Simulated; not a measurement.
## Simulated STM of Nb(100)-(3x1)-Pb, hollow site

Wanted: filled- and empty-state images of Nb(100)-(3x1)-Pb, hollow site.

Calculated with an electronic-structure code; plane-wave DFT, PBE, built-in PAW, in the first sound run; inputs show where later runs differ.

## 1. The starting structure

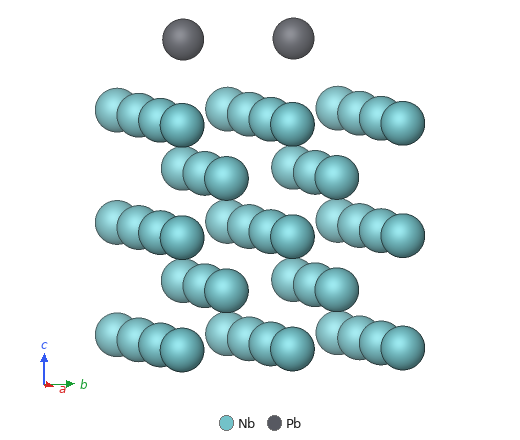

The starting structure, seen from the side, with the c axis up (niobium teal, lead dark grey). 1×2×1 cells are drawn. Some periodic images of atoms are drawn too.

The cell holds 16 atoms: 15 Nb and 1 Pb. Its edges and angles: a = 9.900 Å, b = 3.300 Å, c = 25.733 Å, α = 90.0°, β = 90.0°, γ = 90.0°. Vacuum lies along c.

## 2. Relaxation

The structure is relaxed first, because levels and dipoles at a surface follow the positions of the outer atoms.

input.yaml

```yaml
crystal:
  lattice:
    - [9.9, 0.0, 0.0]
    - [0.0, 3.3, 0.0]
    - [0.0, 0.0, 25.732932254]
  atoms:
    - { symbol: Nb, position: [0.0, 0.0, 0.3303160291] }
    - { symbol: Nb, position: [0.33333333, 0.0, 0.3303160291] }
    - { symbol: Nb, position: [0.66666667, 0.0, 0.3303160291] }
    - { symbol: Nb, position: [0.16666667, 0.5, 0.3944361995] }
    - { symbol: Nb, position: [0.5, 0.5, 0.3944361995] }
    - { symbol: Nb, position: [0.83333333, 0.5, 0.3944361995] }
    - { symbol: Nb, position: [0.0, 0.0, 0.4585563699] }
    - { symbol: Nb, position: [0.33333333, 0.0, 0.4585563699] }
    - { symbol: Nb, position: [0.66666667, 0.0, 0.4585563699] }
    - { symbol: Nb, position: [0.16666667, 0.5, 0.5226765402] }
    - { symbol: Nb, position: [0.5, 0.5, 0.5226765402] }
    - { symbol: Nb, position: [0.83333333, 0.5, 0.5226765402] }
    - { symbol: Nb, position: [0.0, 0.0, 0.5867967106] }
    - { symbol: Nb, position: [0.33333333, 0.0, 0.5867967106] }
    - { symbol: Nb, position: [0.66666667, 0.0, 0.5867967106] }
    - { symbol: Pb, position: [0.1666666667, 0.5, 0.6696839709] }
kpoints:
  mp_grid: { grid: [3, 8, 1] }
hamiltonian:
  xc: pbe
scf:
  occupations: { method: fermi_dirac, width: 0.1 }
  convergence: { dr2_threshold: 1.0e-08 }
efield:
  axis: 3
  dipole_correction: true
  ramp_position: 0.97
  ramp_width: 0.06
relax:
  f_tol: 0.015
  max_steps: 90
  constraints: [{ sites: [0, 1, 2, 3, 4, 5] }]
output:
  write_potential: true
  write_density: true
  volumetric_format: npy
```

Started as:

```bash
> dft run input.yaml --threads 4 --pin off --max-ram 6144MiB --backend cpu --events-out ev --progress --plain --runs-dir out
```

Numbers of over 12 decimals in the logs are rounded to 6 here.

Log:

```text
Engine: dft, x86_64-unknown-linux-gnu
Pseudopotentials: kind: paw
Pseudopotential: Nb, paw, valence charge 13, recommended cutoff 420 eV (normal), Nb.paw
Pseudopotential: Pb, paw, valence charge 14, recommended cutoff 420 eV (normal), Pb.paw
Functional definition: PBE
  parameter kappa = 0.804
  parameter beta = 0.066725
  exchange = pbe_x(kappa = kappa, mu = beta*pi^2/3)
  correlation = pbe_c(beta = beta)
Crystal: 16 atoms, lattice volume = 840.695 Å³
Basis set: ecut = 420 eV, 16517 PW (Γ), exchange–correlation on 144×48×360 points (8 copies of the dense FFT grid, shifted against one another)
Bands: 126, of which v1, the nominal top of the filled ones, is band 105 counted from 1 (104 counted from 0)
Symmetry: 4 space group operations
Space group: Pmm2 (ITA 25), of the structure as read, at distance tolerance 9.4e-5 Å
k-points: 10 of 24
Non-local potential: Nb, projectors of the file, l = 0: 3, l = 1: 2, l = 2: 2, l = 3: 1
Non-local potential: Pb, projectors of the file, l = 0: 2, l = 1: 2, l = 2: 2, l = 3: 2
PAW form: soft (Blöchl's): semilocal exchange-correlation on the pseudo side does not see the compensation charge
PAW one-centre angular grid: Nb, 590 points (default); XC on 64 Gauss nodes
PAW one-centre angular grid: Pb, 590 points (default); XC on 64 Gauss nodes
Initial density: superposition of atomic densities (neutral atoms: chi_scale 0, normalization atom), corrected by the library's trained network
Initial wavefunctions: pseudopotential atomic-orbital guess
Functional: x = pbe(κ = 0.804, μ = 0.219515), c = pbe(β = 0.066725)
SCF iter   1: F=—  HF=-80181.918285 eV  |F-HF|=—  |Δ(HF+E_count)|=         —  Δρ=8.01e-3  dr2=9.97e0  ethr=1.77e-3  p=-0.046 e·Å  D=-9.96e-3 V/Å  ΔV_dip=0.26 eV  dr2_dipole=2.04e0  V_vac-E_F(+/−)=4.30/4.04 eV  ⟨swp⟩=10.8  Hψ=6337  notcnv=0
efield: sawtooth ramp at fractional position 0.9700 (set: `efield.ramp_position`, or a place that a band, a saddle search or an elastic batch's reference lends), width 0.0600; the density the first Hamiltonian is built on has a dipole p = -0.046 e·Å; the dipole correction subtracts the counter field D = -9.96e-3 V/Å, which shifts the + side's vacuum level by +0.26 eV against the − side's; the planar-averaged density in the ramp window peaks in size at 3.3e-5 e/Å³
preconditioner: auto → LDOS  [metal: Δε(μ)=0.020 eV  Ē_g=4.738 eV  σ=0.100 eV  W_gap=0.05  n_scr=144 (ndim 8)  ℏωp=12.1 eV  f_vac=0.558  D(μ)=21.15/eV (n_scr^D=128)  β→1.0]
SCF iter   2: F=—  HF=-80181.703696 eV  |F-HF|=—  |Δ(HF+E_count)|=   2.15e-1  Δρ=3.94e-3  dr2=1.37e0  ethr=1.77e-3  p=-0.087 e·Å  D=-1.87e-2 V/Å  ΔV_dip=0.48 eV  dr2_dipole=1.88e-1  V_vac-E_F(+/−)=4.07/3.59 eV  ⟨swp⟩=2.9  Hψ=1598  notcnv=0
SCF iter   3: F=—  HF=-80181.666519 eV  |F-HF|=—  |Δ(HF+E_count)|=   3.72e-2  Δρ=6.70e-4  dr2=3.78e-2  ethr=6.53e-4  p=-0.063 e·Å  D=-1.36e-2 V/Å  ΔV_dip=0.35 eV  dr2_dipole=8.28e-3  V_vac-E_F(+/−)=4.06/3.71 eV  ⟨swp⟩=2.0  Hψ=1399  notcnv=0
SCF iter   4: F=—  HF=-80181.668629 eV  |F-HF|=—  |Δ(HF+E_count)|=   2.11e-3  Δρ=2.39e-4  dr2=1.17e-3  ethr=1.81e-5  p=-0.062 e·Å  D=-1.34e-2 V/Å  ΔV_dip=0.34 eV  dr2_dipole=1.43e-4  V_vac-E_F(+/−)=4.04/3.70 eV  ⟨swp⟩=1.9  Hψ=1437  notcnv=0
SCF iter   5: F=—  HF=-80181.668665 eV  |F-HF|=—  |Δ(HF+E_count)|=   3.62e-5  Δρ=7.11e-5  dr2=1.80e-4  ethr=5.60e-7  p=-0.061 e·Å  D=-1.30e-2 V/Å  ΔV_dip=0.34 eV  dr2_dipole=3.85e-5  V_vac-E_F(+/−)=4.04/3.70 eV  ⟨swp⟩=2.9  Hψ=1844  notcnv=0
SCF iter   6: F=—  HF=-80181.668687 eV  |F-HF|=—  |Δ(HF+E_count)|=   2.15e-5  Δρ=4.29e-5  dr2=7.87e-5  ethr=8.63e-8  p=-0.060 e·Å  D=-1.28e-2 V/Å  ΔV_dip=0.33 eV  dr2_dipole=2.38e-5  V_vac-E_F(+/−)=4.04/3.71 eV  ⟨swp⟩=2.0  Hψ=1581  notcnv=0
SCF iter   7: F=—  HF=-80181.668652 eV  |F-HF|=—  |Δ(HF+E_count)|=   3.49e-5  Δρ=1.15e-5  dr2=5.80e-6  ethr=3.76e-8  p=-0.059 e·Å  D=-1.26e-2 V/Å  ΔV_dip=0.32 eV  dr2_dipole=8.79e-8  V_vac-E_F(+/−)=4.04/3.72 eV  ⟨swp⟩=2.0  Hψ=1472  notcnv=0
SCF iter   8: F=—  HF=-80181.668979 eV  |F-HF|=—  |Δ(HF+E_count)|=   3.27e-4  Δρ=4.41e-6  dr2=5.72e-7  ethr=2.78e-9  p=-0.058 e·Å  D=-1.25e-2 V/Å  ΔV_dip=0.32 eV  dr2_dipole=3.16e-10  V_vac-E_F(+/−)=4.04/3.72 eV  ⟨swp⟩=2.2  Hψ=1744  notcnv=0
SCF iter   9: F=—  HF=-80181.668979 eV  |F-HF|=—  |Δ(HF+E_count)|=   8.93e-8  Δρ=1.63e-6  dr2=4.39e-8  ethr=2.74e-10  p=-0.058 e·Å  D=-1.25e-2 V/Å  ΔV_dip=0.32 eV  dr2_dipole=1.03e-9  V_vac-E_F(+/−)=4.04/3.72 eV  ⟨swp⟩=2.3  Hψ=1750  notcnv=0
SCF iter  10: F=-80181.668979 eV  HF=-80181.668979 eV  |F-HF|=3.48e-9  |Δ(HF+E_count)|=   3.92e-8  Δρ=5.21e-7  dr2=4.90e-9  ethr=4.78e-12  p=-0.058 e·Å  D=-1.25e-2 V/Å  ΔV_dip=0.32 eV  dr2_dipole=3.36e-10  V_vac-E_F(+/−)=4.04/3.72 eV  ⟨swp⟩=10.9  Hψ=9263  notcnv=0
SCF 1 converged in 10 iterations: F = -80181.668979 eV  dr2 = 4.90e-9
  greatest PAW one-centre occupation: 0.998 electrons in one spin orbital (limit 2), on the Nb atom at site 5 (counted from 0), in its partial waves of l = 0
relax step   1: F+E_penalty+E_count = -80181.66897919 eV  Δ(F+E_penalty+E_count) = +0.000e0 eV  max|allowed force component| = 1.220e0 eV/Å  Δτ_max = 0.0000 Å  (10 SCF iters, accepted)
Initial density: handed on by an earlier stage of this run
Initial wavefunctions: those handed on with the density
SCF iter   1: F=—  HF=-80182.516176 eV  |F-HF|=—  |Δ(HF+E_count)|=         —  Δρ=1.34e-2  dr2=1.53e1  ethr=3.10e-3  p=-0.058 e·Å  D=-1.25e-2 V/Å  ΔV_dip=0.32 eV  dr2_dipole=3.37e0  V_vac-E_F(+/−)=4.11/3.79 eV  ⟨swp⟩=6.5  Hψ=3555  notcnv=0
efield: sawtooth ramp at fractional position 0.9700 (set: `efield.ramp_position`, or a place that a band, a saddle search or an elastic batch's reference lends), width 0.0600; the density the first Hamiltonian is built on has a dipole p = -0.058 e·Å; the dipole correction subtracts the counter field D = -1.25e-2 V/Å, which shifts the + side's vacuum level by +0.32 eV against the − side's; the planar-averaged density in the ramp window peaks in size at 9.5e-7 e/Å³
preconditioner: auto → LDOS  [metal: Δε(μ)=0.023 eV  Ē_g=4.757 eV  σ=0.100 eV  W_gap=0.06  n_scr=144 (ndim 8)  ℏωp=12.1 eV  f_vac=0.562  D(μ)=20.27/eV (n_scr^D=124)  β→1.0]
SCF iter   2: F=—  HF=-80182.076108 eV  |F-HF|=—  |Δ(HF+E_count)|=   4.40e-1  Δρ=4.40e-3  dr2=6.44e-1  ethr=3.10e-3  p=-0.066 e·Å  D=-1.42e-2 V/Å  ΔV_dip=0.37 eV  dr2_dipole=2.88e-2  V_vac-E_F(+/−)=4.12/3.75 eV  ⟨swp⟩=2.3  Hψ=1628  notcnv=0
SCF iter   3: F=—  HF=-80182.053323 eV  |F-HF|=—  |Δ(HF+E_count)|=   2.28e-2  Δρ=2.02e-3  dr2=1.35e-1  ethr=3.08e-4  p=-0.067 e·Å  D=-1.44e-2 V/Å  ΔV_dip=0.37 eV  dr2_dipole=5.48e-3  V_vac-E_F(+/−)=4.11/3.74 eV  ⟨swp⟩=2.1  Hψ=1859  notcnv=0
[...]
relax step   4: F+E_penalty+E_count = -80182.20003140 eV  Δ(F+E_penalty+E_count) = -9.707e-3 eV  max|allowed force component| = 1.370e-1 eV/Å  Δτ_max = 0.0695 Å  (9 SCF iters, accepted)
[...]
relax step   5: F+E_penalty+E_count = -80182.20481489 eV  Δ(F+E_penalty+E_count) = -4.783e-3 eV  max|allowed force component| = 7.653e-2 eV/Å  Δτ_max = 0.0318 Å  (8 SCF iters, accepted)
[...]
relax step   6: F+E_penalty+E_count = -80182.20557556 eV  Δ(F+E_penalty+E_count) = -7.607e-4 eV  max|allowed force component| = 1.892e-2 eV/Å  Δτ_max = 0.0092 Å  (7 SCF iters, accepted)
SCF iter   1: F=—  HF=-80182.205571 eV  |F-HF|=—  |Δ(HF+E_count)|=         —  Δρ=2.75e-4  dr2=1.58e-3  ethr=7.29e-6  p=-0.074 e·Å  D=-1.59e-2 V/Å  ΔV_dip=0.41 eV  dr2_dipole=9.84e-6  V_vac-E_F(+/−)=4.14/3.73 eV  ⟨swp⟩=2.0  Hψ=1942  notcnv=0
efield: sawtooth ramp at fractional position 0.9700 (set: `efield.ramp_position`, or a place that a band, a saddle search or an elastic batch's reference lends), width 0.0600; the density the first Hamiltonian is built on has a dipole p = -0.074 e·Å; the dipole correction subtracts the counter field D = -1.59e-2 V/Å, which shifts the + side's vacuum level by +0.41 eV against the − side's; the planar-averaged density in the ramp window peaks in size at 1.2e-6 e/Å³
preconditioner: auto → LDOS  [metal: Δε(μ)=0.025 eV  Ē_g=4.774 eV  σ=0.100 eV  W_gap=0.06  n_scr=144 (ndim 8)  ℏωp=12.1 eV  f_vac=0.565  D(μ)=21.48/eV (n_scr^D=144)  β→1.0]
SCF iter   2: F=—  HF=-80182.205423 eV  |F-HF|=—  |Δ(HF+E_count)|=   1.48e-4  Δρ=7.25e-5  dr2=6.70e-5  ethr=7.58e-7  p=-0.074 e·Å  D=-1.60e-2 V/Å  ΔV_dip=0.41 eV  dr2_dipole=1.65e-7  V_vac-E_F(+/−)=4.15/3.73 eV  ⟨swp⟩=2.0  Hψ=1648  notcnv=0
SCF iter   3: F=—  HF=-80182.205408 eV  |F-HF|=—  |Δ(HF+E_count)|=   1.45e-5  Δρ=2.96e-5  dr2=1.64e-5  ethr=3.21e-8  p=-0.074 e·Å  D=-1.60e-2 V/Å  ΔV_dip=0.41 eV  dr2_dipole=7.62e-8  V_vac-E_F(+/−)=4.15/3.73 eV  ⟨swp⟩=3.0  Hψ=2413  notcnv=0
SCF iter   4: F=—  HF=-80182.205732 eV  |F-HF|=—  |Δ(HF+E_count)|=   3.23e-4  Δρ=7.29e-6  dr2=9.66e-7  ethr=7.87e-9  p=-0.075 e·Å  D=-1.60e-2 V/Å  ΔV_dip=0.41 eV  dr2_dipole=2.46e-14  V_vac-E_F(+/−)=4.15/3.73 eV  ⟨swp⟩=2.2  Hψ=1906  notcnv=0
SCF iter   5: F=—  HF=-80182.205732 eV  |F-HF|=—  |Δ(HF+E_count)|=   1.07e-7  Δρ=2.34e-6  dr2=1.31e-7  ethr=4.62e-10  p=-0.075 e·Å  D=-1.60e-2 V/Å  ΔV_dip=0.41 eV  dr2_dipole=1.33e-9  V_vac-E_F(+/−)=4.15/3.73 eV  ⟨swp⟩=2.1  Hψ=2073  notcnv=0
SCF iter   6: F=-80182.205732 eV  HF=-80182.205732 eV  |F-HF|=7.71e-9  |Δ(HF+E_count)|=   4.17e-8  Δρ=6.57e-7  dr2=8.60e-9  ethr=4.78e-12  p=-0.075 e·Å  D=-1.60e-2 V/Å  ΔV_dip=0.41 eV  dr2_dipole=1.63e-10  V_vac-E_F(+/−)=4.15/3.73 eV  ⟨swp⟩=8.7  Hψ=9743  notcnv=0
SCF 7 converged in 6 iterations: F = -80182.205732 eV  dr2 = 8.60e-9
  greatest PAW one-centre occupation: 0.998 electrons in one spin orbital (limit 2), on the Nb atom at site 4 (counted from 0), in its partial waves of l = 0
relax step   7: F+E_penalty+E_count = -80182.20573199 eV  Δ(F+E_penalty+E_count) = -1.564e-4 eV  max|allowed force component| = 1.225e-2 eV/Å  Δτ_max = 0.0046 Å  (6 SCF iters, accepted)
NSCF: frozen V_eff on 10 k-points
the band table was solved once a step of the walk had ended and its energy, with any forces and stress, was formed, with the checks that follow a solve (5527 applications of the Hamiltonian). They found nothing against the state; the energy, forces and stress were not computed again (output.eigenvalues in the input reference)
WARN: The output density's exchange-correlation potential varies sharply where the density is thin. Do not read a vacuum level from v_tot or v_xc, or from such a field of the output density. On a cell that repeats whose density bears no net charge and no dipole along the vacuum's axis use v_es (v_loc + v_h of the components); under efield.dipole_correction with no amplitude use v_es + v_field, which holds any externa [...]
SCF converged after 6 iterations
Free energy (F): -80182.205732 eV
Harris-Foulkes:  -80182.205732 eV  (|F-HF|=7.71e-9)
Internal energy: -80181.505989 eV  (E = F + TS)
E sigma→0 (E₀):  -80181.855861 eV
Entropy (-TS):   -0.699743 eV (-43.734 meV/atom)
Fermi energy:    3.725308 eV
Dipole field:    D = -0.016057 V/Å  (p = -0.074600 e·Å, saw-weighted, corrected)
Work function:   Φ+ = 4.1476 eV   Φ− = 3.7345 eV
Levels:          The Fermi level and band energies are counted from a zero that moves with the ramp; work functions are not
--- Per-component energies (eV) ---
  E_band       = -3926.482019
  E_kinetic    = 6192.226032
  E_local      = -233105.600054  (includes V_loc(G=0)·N_el)
  E_nonlocal   = 2154.612791
  E_hartree    = 113049.441070
  E_xc         = -2840.817629
  E_vxc        = -3309.175252  (∫ρ·V_xc dr)
  E_paw        = -56510.276363  (= ΣΔE_a)
  E_vpaw       = -1954.950022  (= ΣTr[D̂ρ^β])
  E_aug_tail   = 0.000152  (compensation charges beyond the density's cutoff)
  E_efield     = 0.000599  (sawtooth field / dipole correction)
  E_vefield    = -2.484985  (∫n·V_field dr)
  E_ewald      = 90878.907413
  E_smearing   = -0.699743  (= −TS)
  E_closure    = 0.000000  (closes the sum)
  Σ components = -80182.205732   (vs F -80182.205732, Δ=0.00e0)
--- Forces (eV/Å), atoms counted from 1 ---
  atom   1  Nb    -0.07145539     0.00000000     1.20604438
  atom   2  Nb     0.07145539    -0.00000000     1.20604438
  atom   3  Nb    -0.00000000    -0.00000000     1.09271708
  atom   4  Nb     0.00000000    -0.00000000    -1.06462939
  atom   5  Nb    -0.13100038    -0.00000000    -1.21965920
  atom   6  Nb     0.13100038     0.00000000    -1.21965920
  atom   7  Nb     0.00073017     0.00000000     0.00478842
  atom   8  Nb    -0.00073017    -0.00000000     0.00478842
  atom   9  Nb     0.00000000    -0.00000000    -0.00168289
  atom  10  Nb     0.00000000     0.00000000    -0.01224983
  atom  11  Nb     0.00410408    -0.00000000    -0.00169162
  atom  12  Nb    -0.00410408     0.00000000    -0.00169162
  atom  13  Nb     0.00118409     0.00000000     0.00068115
  atom  14  Nb    -0.00118409    -0.00000000     0.00068115
  atom  15  Nb     0.00000000    -0.00000000    -0.00080416
  atom  16  Pb    -0.00000000    -0.00000000     0.00634164
  max |Σ_I F_I| component: 1.87e-5 eV/Å
--- Band table (eV; the first three rows and the last of 10) ---
  k-point 0: bands = [... 101 lower, 3.8202, 3.8975, 3.9139, 3.9231, 4.0021, 4.1074, 4.1078, 4.1273, ... 17 higher]
  k-point 1: bands = [... 101 lower, 3.5517, 3.6036, 3.7607, 3.8095, 3.8353, 3.8575, 3.8740, 3.9398, ... 17 higher]
  k-point 2: bands = [... 101 lower, 3.0883, 3.1905, 3.3992, 3.5530, 3.7549, 3.8313, 3.8879, 4.0426, ... 17 higher]
  k-point 9: bands = [... 101 lower, 3.5060, 3.6269, 3.8291, 3.9773, 3.9999, 4.0658, 4.1824, 4.2420, ... 17 higher]
--- Relaxed structure (7 steps of the walk, 7 accepted, 0 SCFs on fresh bases) ---
  F+E_penalty+E_count = -80182.20573199 eV   max|allowed force component| = 1.225e-2 eV/Å
  atoms:
    - { symbol: Nb, position: [1.666666665789407e-9, 0.0, 0.3303160291] }
    - { symbol: Nb, position: [0.333333, 0.0, 0.3303160291] }
    - { symbol: Nb, position: [0.666667, 0.0, 0.3303160291] }
    - { symbol: Nb, position: [0.166667, 0.500000, 0.394436] }
    - { symbol: Nb, position: [0.500000, 0.500000, 0.394436] }
    - { symbol: Nb, position: [0.833333, 0.500000, 0.394436] }
    - { symbol: Nb, position: [0.00233268, 0, 0.459114] }
    - { symbol: Nb, position: [0.331001, 0, 0.459114] }
    - { symbol: Nb, position: [0.666667, 0, 0.458001] }
    - { symbol: Nb, position: [0.166667, 0.500000, 0.527201] }
    - { symbol: Nb, position: [0.502249, 0.500000, 0.522506] }
    - { symbol: Nb, position: [0.831085, 0.500000, 0.522506] }
    - { symbol: Nb, position: [-0.019276, 0, 0.583710] }
    - { symbol: Nb, position: [0.352610, 0, 0.583710] }
    - { symbol: Nb, position: [0.666667, 0, 0.581873] }
    - { symbol: Pb, position: [0.166667, 0.500000, 0.653362] }
```

The job ended after 2.6 min (4 threads of AMD EPYC 7B13 (Zen 3), shared host; peak memory 2.5 GiB).

Step by step:

| step | energy less that of the first step (eV) | largest force component (eV/Å) |
| --- | --- | --- |
| 1 | 0.0000 | 1.2200 |
| 2 | -0.3729 | 0.8417 |
| 3 | -0.5213 | 0.2552 |
| 4 | -0.5311 | 0.1370 |
| 5 | -0.5358 | 0.0765 |
| 6 | -0.5366 | 0.0189 |
| 7 | -0.5368 | 0.0123 |

The run keeps the 4 symmetry operations that it works with, so distortions that break them were not tested.

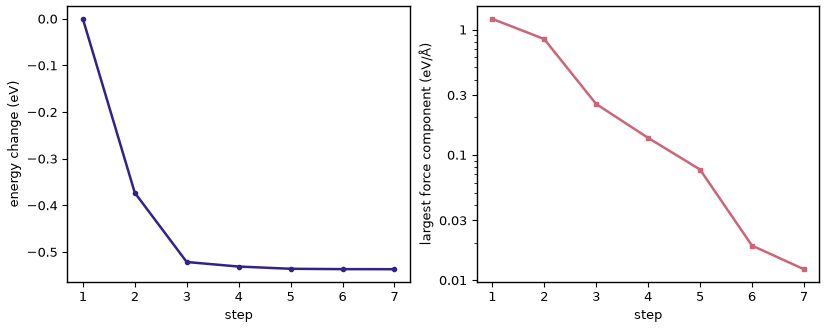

Energy and largest force along the relaxation.

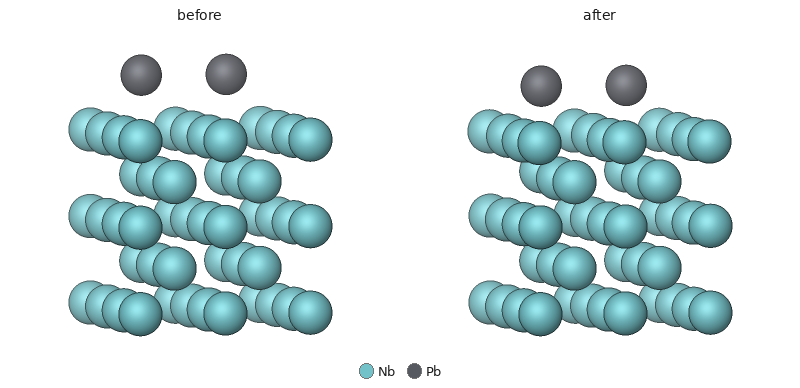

The structure before and after the relaxation, drawn at the same scale.

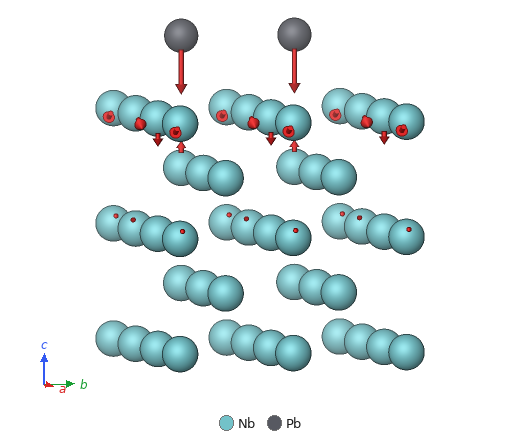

Displacements in the relaxation, exaggerated; the longest in the cell stands for 0.42 Å. 1×2×1 cells are drawn. Some periodic images of atoms are drawn too.

The atoms that moved most (Å):

| atom | dx | dy | dz | length |
| --- | --- | --- | --- | --- |
| Pb16 | 0.000 | 0.000 | -0.420 | 0.420 |
| Nb14 | 0.191 | 0.000 | -0.079 | 0.207 |
| Nb13 | -0.191 | 0.000 | -0.079 | 0.207 |
| Nb15 | 0.000 | 0.000 | -0.127 | 0.127 |
| Nb10 | 0.000 | 0.000 | 0.116 | 0.116 |
| Nb7 | 0.023 | 0.000 | 0.014 | 0.027 |
| Nb8 | -0.023 | 0.000 | 0.014 | 0.027 |
| Nb11 | 0.022 | 0.000 | -0.004 | 0.023 |

Numbers from this step:

| Property | Result |
| --- | --- |
| energy at zero smearing | -80181.8559 eV |
| work function, upper face | 4.148 eV |
| work function, lower face | 3.734 eV |
| dipole along the normal | -0.07460 e·Å |
| step between the vacuum levels | 0.4132 eV |

The relaxation took 7 steps and lowered the energy by 0.54 eV; the largest force on the free atoms ends at 0.012 eV/Å.

The work function of the upper face is 4.15 eV.

(Continued in part 2 of 3.)

[Logs are printed without paths, hosts, clocks, repeated set-up lines and the standing remarks that a program may print on its own settings, such as how far it seeks lower states.]

[Hosts, paths, dates, database ids (printed as entryN), source tags and the programs' standing remarks are cut or masked in the printed files.]
